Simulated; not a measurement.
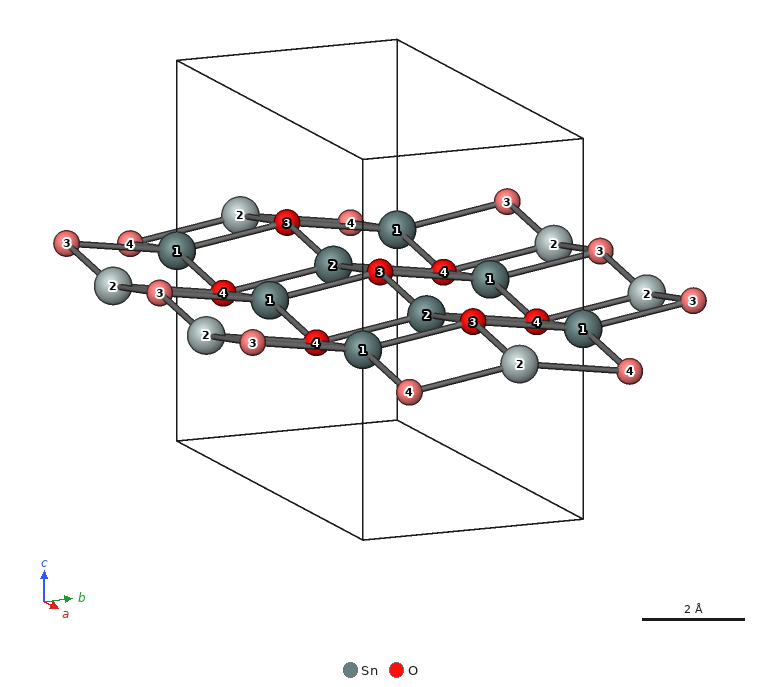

The input geometry (ball-and-stick view of the 2 × 1 repeat of the cell, with the vacuum cut short, seen slightly off an axis; neighbours outside the cell are drawn fainter; atoms are numbered from 1 in the order of the input). Near neighbours in the crystal (not all of them lie inside the picture): Sn has 4 O at 2.39 Å; O has 4 Sn at 2.39 Å.

Run report: SnO, band-structure calculation

SnO (slab, 4 atoms in the cell), computed with DFT r2SCAN, scalar-relativistic, plane waves, PAW, no spin polarisation.

Figures and captions count atoms from 1; the log counts them from 0 in places.

Input
```yaml
crystal:
  lattice:
    - [4.725120188, 0.0, 0.0]
    - [0.0, 4.725120188, 0.0]
    - [0.0, 0.0, 30.0]
  atoms:
    - { symbol: Sn, position: [0.0, 0.0, 0.5] }
    - { symbol: Sn, position: [0.5, 0.5, 0.5] }
    - { symbol: O, position: [0.0, 0.5, 0.5119717816] }
    - { symbol: O, position: [0.5, 0.0, 0.4880282184] }
  periodic: [true, true, false]
basis:
  ecutwfc: 500
kpoints:
  mp_grid: { grid: [8, 8, 1] }
  band_path:
    path:
      - [0, 0, 0]
      - [0.5, 0, 0]
      - [0.5, 0.5, 0]
      - [0, 0.5, 0]
      - [0, 0, 0]
      - [0.5, 0.5, 0]
    npoints: 8
hamiltonian:
  xc: r2scan
scf:
  occupations: { method: gaussian, width: 0.01 }
output:
  forces: true
  stress: true
  eigenvalues: true
  populations: true
  write_density: true
  write_potential: true
  elf: true
  volumetric_format: npy
```

Launched with:
```bash
dft run input.yaml --threads 1 --pin off --max-ram 2560MiB --backend cpu --events-out ev --progress --plain --runs-dir out
```

Log
```
Engine: dft, x86_64-unknown-linux-gnu
Pseudopotentials: kind: paw
Pseudopotential: Sn, paw, valence charge 14, recommended cutoff 500 eV (meta_gga), Sn.paw
Pseudopotential: O, paw, valence charge 6, recommended cutoff 500 eV (meta_gga), O.paw
Functional definition: r2SCAN
  parameter k0 = 0.174
  parameter k1 = 0.065
  parameter a1 = 4.9479
  exchange = r2scan_x(k0 = k0, k1 = k1, a1 = a1)
  correlation = r2scan_c
Crystal: 4 atoms, lattice volume = 669.803 Å³
Basis set: ecut = 500 eV, 17069 PW (Γ), exchange–correlation on 144×144×900 points (64 copies of the dense FFT grid, shifted against one another)
Bands: 24, of which v1, the nominal top of the filled ones, is band 20 counted from 1 (19 counted from 0)
Symmetry: 16 space group operations
Space group: P4/nmm (ITA 129), of the structure as read, at distance tolerance 8.7e-5 Å
k-points: 15 of 64
Non-local potential: Sn, projectors of the file, l = 0: 2, l = 1: 2, l = 2: 2, l = 3: 2
Non-local potential: O, projectors of the file, l = 0: 2, l = 1: 2, l = 2: 1
PAW form: soft (Blöchl's): semilocal exchange-correlation on the pseudo side does not see the compensation charge
PAW frozen core: Sn, regenerated for the run's functional (the file was generated under x = pbe(κ = 0.804, μ = 0.2195149727645171), c = pbe(β = 0.06672455060314922))
PAW frozen core: O, regenerated for the run's functional (the file was generated under x = pbe(κ = 0.804, μ = 0.2195149727645171), c = pbe(β = 0.06672455060314922))
PAW one-centre angular grid: Sn, 590 points (default); XC on 249 of its mesh's 2787 points in the sphere
PAW one-centre angular grid: O, 302 points (default); XC on 160 Gauss nodes
Initial density: superposition of atomic densities (neutral atoms: chi_scale 0, normalization atom), corrected by the library's trained network
Initial wavefunctions: pseudopotential atomic-orbital guess
Functional: x = r2scan, c = r2scan; τ floored in thin density (d = 2e-4 eV/Å³)
SCF iter   1: F=—  HF=-13210.944207 eV  |F-HF|=—  |Δ(HF+E_count)|=         —  Δρ=5.23e-3  dr2=2.47e-1  dr2_τ=9.20e-2  ethr=1.77e-3  ⟨swp⟩=13.6  Hψ=2485  notcnv=0
preconditioner: auto → Resta (q_TF=auto, 1.706 Å⁻¹)  ε∞=1.7  [insulator: Δε(μ)=0.374 eV  Ē_g=6.709 eV  σ=0.010 eV  W_gap=1.00  n_scr=60 (ndim 8)  ℏωp=5.7 eV  f_vac=0.827  D(μ)=0.00/eV (n_scr^D=0)  ε∞_Penn≈1.7  vacuum switching on, ρ_ref=3.3e-3 e/Å³]
SCF iter   2: F=—  HF=-13210.984162 eV  |F-HF|=—  |Δ(HF+E_count)|=   4.00e-2  Δρ=5.18e-3  dr2=1.21e-1  dr2_τ=2.31e-2  ethr=6.17e-4  ⟨swp⟩=3.5  Hψ=787  notcnv=0
preconditioner: auto → LDOS  [insulator: Δε(μ)=0.013 eV  Ē_g=6.417 eV  σ=0.010 eV  W_gap=0.62  n_scr=60 (ndim 8)  ℏωp=5.7 eV  f_vac=0.831  D(μ)=6.51/eV (n_scr^D=12)  ε∞_Penn≈1.8  β→1.0]
SCF iter   3: F=—  HF=-13210.970549 eV  |F-HF|=—  |Δ(HF+E_count)|=   1.36e-2  Δρ=1.11e-3  dr2=1.16e-2  dr2_τ=7.91e-4  ethr=3.01e-4  ⟨swp⟩=3.0  Hψ=655  notcnv=0
SCF iter   4: F=—  HF=-13210.974312 eV  |F-HF|=—  |Δ(HF+E_count)|=   3.76e-3  Δρ=2.93e-4  dr2=1.06e-3  dr2_τ=4.51e-5  ethr=2.90e-5  ⟨swp⟩=4.4  Hψ=819  notcnv=0
SCF iter   5: F=—  HF=-13210.974961 eV  |F-HF|=—  |Δ(HF+E_count)|=   6.49e-4  Δρ=8.76e-5  dr2=9.44e-5  dr2_τ=1.08e-6  ethr=2.64e-6  ⟨swp⟩=4.9  Hψ=906  notcnv=0
SCF iter   6: F=—  HF=-13210.975051 eV  |F-HF|=—  |Δ(HF+E_count)|=   8.92e-5  Δρ=3.72e-5  dr2=1.01e-5  dr2_τ=6.72e-7  ethr=2.36e-7  ⟨swp⟩=3.6  Hψ=809  notcnv=0
SCF iter   7: F=—  HF=-13210.975051 eV  |F-HF|=—  |Δ(HF+E_count)|=   1.15e-7  Δρ=5.44e-6  dr2=2.25e-7  dr2_τ=8.13e-9  ethr=2.52e-8  ⟨swp⟩=2.5  Hψ=625  notcnv=0
SCF iter   8: F=-13210.975051 eV  HF=-13210.975051 eV  |F-HF|=1.56e-9  |Δ(HF+E_count)|=   1.79e-7  Δρ=1.23e-6  dr2=8.85e-9  dr2_τ=4.33e-10  ethr=2.50e-10  ⟨swp⟩=19.5  Hψ=3946  notcnv=0
SCF 1 converged in 8 iterations: F = -13210.975051 eV  dr2 = 8.85e-9
  greatest PAW one-centre occupation: 0.994 electrons in one spin orbital (limit 2), on the Sn atom at site 1 (counted from 0), in its partial waves of l = 2
```

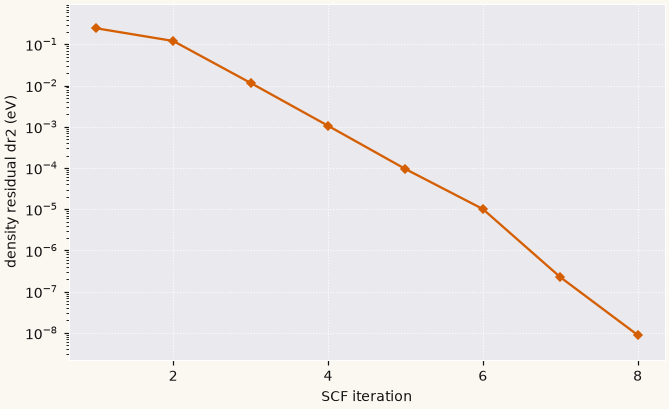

Convergence of the self-consistent field: density residual dr2 against the SCF iteration. The residual falls at every step.

```
NSCF: frozen V_eff on 41 k-points
WARN: The input density's exchange-correlation potential varies sharply where the density is thin. Do not read a vacuum level from v_tot or v_xc, or from such a field of the output density. On a cell that repeats whose density bears no net charge and no dipole along the vacuum's axis use v_es (v_loc + v_h of the components); under efield.dipole_correction with no amplitude use v_es + v_field, which holds any external_charges[].barrier, or the levels of the report's work_function block, which leave it out; under a non-zero efield.amplitude the vacuum is tilted and has no level; on a cell that repeats and bears such a dipole with no correction it is tilted too, and efield.dipole_correction with no amplitude gives each side of its ramp a level where efield: is served; in a cell that repeats whose density bears a net charge (total_charge, or a fill off its count) it is curved and has none; of a slab under crystal.periodic whose density bears no net charge use v_es, which has a level on each side, short of where the two are joined; of another it falls or rises all the way out and has none; of a slab beside external_charges read slab_vacuum_level instead, which it has where they leave it neutral. The grid or the basis barely resolves most such structure, and the values can differ between equally converged runs; as a rule a tighter scf.convergence.dr2_threshold does not remove it. Where the density itself ripples (under the LDA too) a higher basis.ecutwfc lessens it. The files hold the spikes' plane waves up to the density's cutoff. Files: v_tot and the like, and their columns of v_z.tsv (output.write_potential); v_xc and the like, and their columns of v_comp_z.tsv (output.write_potential_components); where files of the output density stand in their place, no point of their own thin density is over the threshold below, and this is of outcome.potential() and, of a run that writes arrays (npy), the arrays of these names. Measured: with its Gaussian average of σ = 0.25 Å subtracted twice, the exchange-correlation potential is over 0.1 eV at 76 of the grid points where the equally averaged density (valence and model cores) is under 1e-3 e/Å³, and 0.305 eV at the most among them, at an averaged density of 3.8e-8 e/Å³. See output.write_potential in the manual, Limitations
SCF converged after 8 iterations
Free energy (F): -13210.975051 eV
Harris-Foulkes:  -13210.975051 eV  (|F-HF|=1.56e-9)
Internal energy: -13210.975051 eV  (E = F + TS)
E sigma→0 (E₀):  -13210.975051 eV
Fermi energy:    -3.046102 eV
--- Per-component energies (eV) ---
  E_band       = -738.586970
  E_kinetic    = 716.493756
  E_local      = -46871.433568  (includes V_loc(G=0)·N_el)
  E_nonlocal   = 27.773293
  E_hartree    = 23282.994233
  E_xc         = -896.393414
  E_vxc        = -420.472971  (∫ρ·V_xc dr)
  E_paw        = -8627.713438  (= ΣΔE_a)
  E_vpaw       = -784.572685  (= ΣTr[D̂ρ^β])
  E_aug_tail   = 0.001921  (compensation charges beyond the density's cutoff)
  E_vtau       = 27.635967  (kinetic-family band-sum trace: ∫τ·v_τ [+ j·A + Jᵃ·Aᵃ] dr)
  E_ewald      = 19155.895408
  E_core_change = 1.406758  (= ΣΔE_core)
  E_smearing   = -0.000000  (= −TS)
  E_closure    = -0.000000  (closes the sum)
  Σ components = -13210.975051   (vs F -13210.975051, Δ=0.00e0)
--- Forces (eV/Å), atoms counted from 1 ---
  atom   1  Sn     0.00000000     0.00000000    -0.00000000
  atom   2  Sn     0.00000000     0.00000000     0.00000000
  atom   3  O     -0.00000000     0.00000000    -0.11999366
  atom   4  O      0.00000000     0.00000000     0.11999366
  max |Σ_I F_I| component: 3.79e-28 eV/Å
--- 2D stress c σ (N/m, compression-positive) ---
       -0.916655       0.000000       0.000000
        0.000000      -0.916655       0.000000
        0.000000       0.000000       0.000000
  P = ½ c Tr σ = -0.9167 N/m
--- Band table (eV; the first three rows and the last of 15) ---
  k-point 0: bands = ["-26.3951", "-26.3290", "-26.1761", "-26.1579", "-26.1579", "-26.1292", "-26.1126", "-26.1126", "-25.9677", "-25.9443", "-22.8994", "-21.9239", "-9.7754", "-9.5886", "-9.5886", "-8.0550", "-7.8323", "-7.6074", "-7.6074", "-6.3361", "-2.6204", "-1.2736 (-1.2736°)", "-0.3551", "0.1196"]
  k-point 1: bands = ["-26.3733", "-26.3182", "-26.1680", "-26.1568", "-26.1561", "-26.1329", "-26.1144", "-26.1143", "-25.9741", "-25.9538", "-22.8820", "-21.9782", "-10.0681", "-10.0492", "-9.5148", "-7.7730", "-7.6817", "-7.3465", "-7.2204", "-6.2990", "-2.6421", "-1.4777 (-1.4777°)", "-0.2528", "0.2192"]
  k-point 2: bands = ["-26.3149", "-26.2902", "-26.1537", "-26.1516", "-26.1441", "-26.1430", "-26.1192", "-26.1192", "-25.9962", "-25.9806", "-22.8231", "-22.1267", "-10.6451", "-10.5669", "-9.3033", "-7.8953", "-7.5736", "-6.7240", "-6.1130", "-5.9609", "-2.6810", "-1.8984", "0.0626", "0.5064"]
  k-point 14: bands = ["-26.2116", "-26.2116", "-26.1791", "-26.1791", "-26.1068", "-26.1068", "-26.0470", "-26.0470", "-26.0346", "-26.0346", "-22.6566", "-22.6566", "-12.1517", "-12.1517", "-6.9352", "-6.9352", "-6.8876", "-6.8876", "-3.1061", "-3.1061", "-2.7713", "-2.7713", "-2.4302", "-2.4302"]
  ° read free of the cell's end (the report's vacuum.weakly_bound_levels)
--- Löwdin populations: 4 sites ---
  site symbol       q [e]
     0     Sn     13.0745
     1     Sn     13.0745
     2      O      6.8260
     3      O      6.8260
  spilling = 0.004974 (of n_electrons = 40.000000)
```

File populations.tsv
```
# site	symbol	l	j	q
# orbitals = lowdin
# n_electrons = 40.000000
# spilling = 0.004974
0	Sn	0_5S	-	1.834747
0	Sn	1_5P	-	1.242561
0	Sn	2_4D	-	9.997210
1	Sn	0_5S	-	1.834747
1	Sn	1_5P	-	1.242561
1	Sn	2_4D	-	9.997210
2	O	0_2S	-	1.860847
2	O	1_2P	-	4.965145
3	O	0_2S	-	1.860847
3	O	1_2P	-	4.965145
```

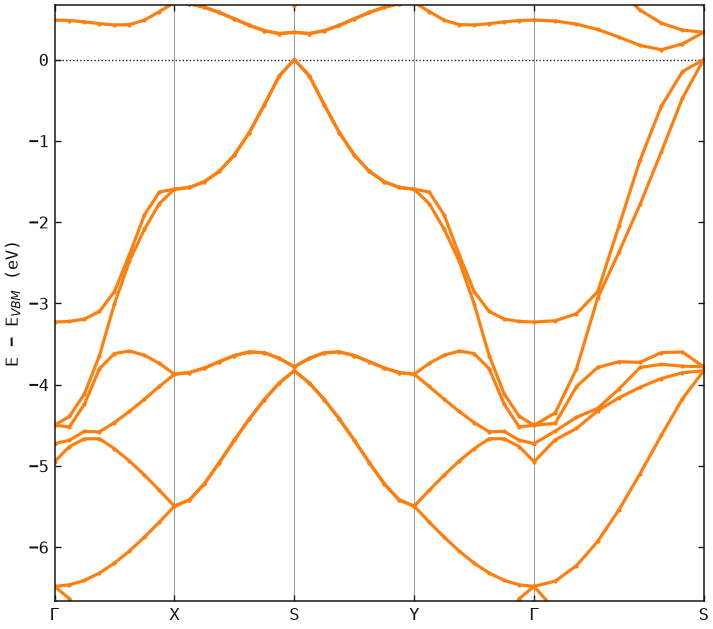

Band structure along Γ–X–S–Y–Γ–S, with energies from the valence-band top. There is a gap of 0.12 eV on this path, indirect, from S to between Γ and S.

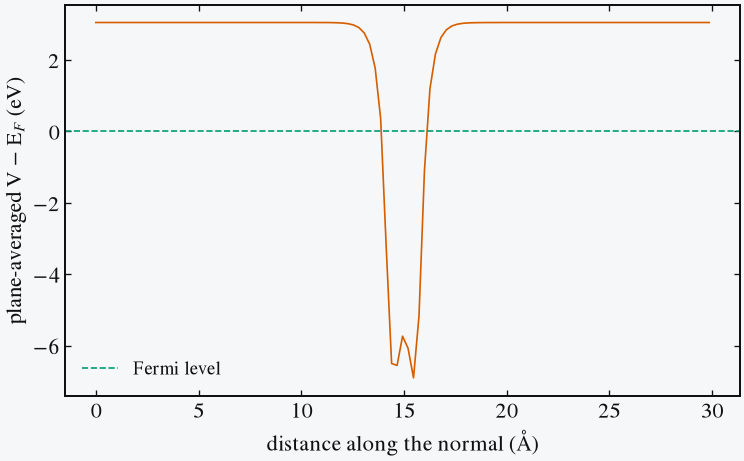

Plane average of the electrostatic potential energy of an electron across the cell, from the Fermi level. The vacuum level lies 3.05 eV above the Fermi level.

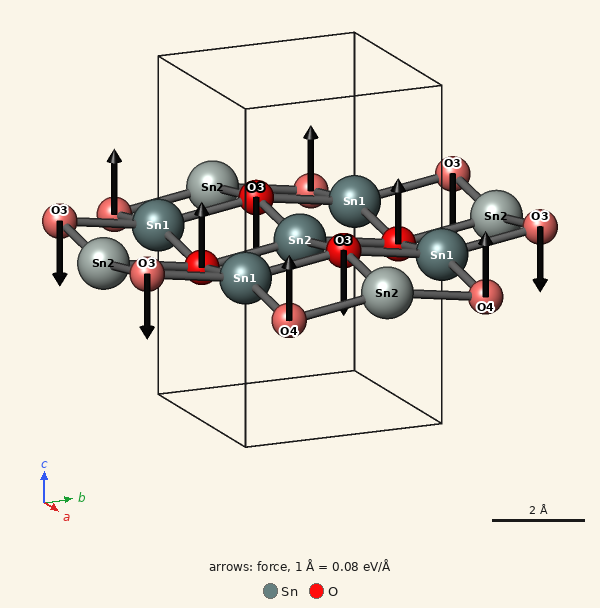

Forces on the atoms as black arrows (ball-and-stick view of the cell of the calculation, with the vacuum cut short, seen slightly off an axis; neighbours outside the cell are drawn fainter; atoms are numbered from 1 in the order of the input). The largest act on O3, O4 (0.12 eV/Å). The geometry is not a stationary point of this energy.

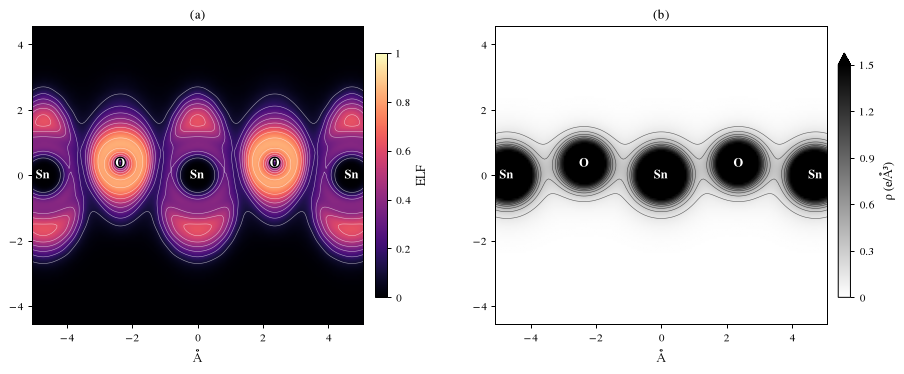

(a) electron localisation function; (b) valence charge density (pseudo) on the (100) plane of the calculation cell, a cut from vacuum to vacuum. Atoms in the plane: Sn and O. Sn–O (2.39 Å): the density is about 0.35 e/Å³ at the midpoint; the ELF is about 0.20 at the midpoint. The density dies away to nearly zero in the vacuum. The fields are those of the smooth PAW valence density.

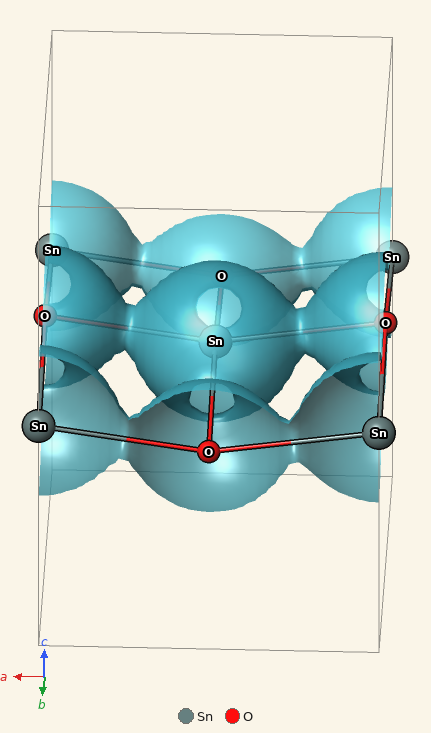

Isosurface of the valence pseudo-density at 0.3 e/Å³ (cyan), seen at an oblique angle. Sticks mark near contacts. At this value the density is joined into sheets; it holds about 85 % of the electrons treated as valence (semicore included). On the grid the lowest density along these lines, outside the cores, is 0.35 e/Å³ (Sn–O, 2.39 Å).

Key numbers

```csv
quantity,value
outcome,converged
electrons treated,40
free energy,−13210.9751 eV
"work function, top face",3.05 eV
"work function, bottom face",3.05 eV
Fermi energy,−3.046 eV
gap on the k-point mesh,0.12 eV
gap on the band path,0.12 eV
work function (upper face),3.05 eV
largest force (length of the vector),0.120 eV/Å
hardware,"1 thread of Intel Xeon (Sapphire Rapids), 32 GiB of memory available, shared host"
wall time,56 s
peak memory,2 GiB
```

Notes

The program warns: the exchange-correlation potential is rough where the density is thin.
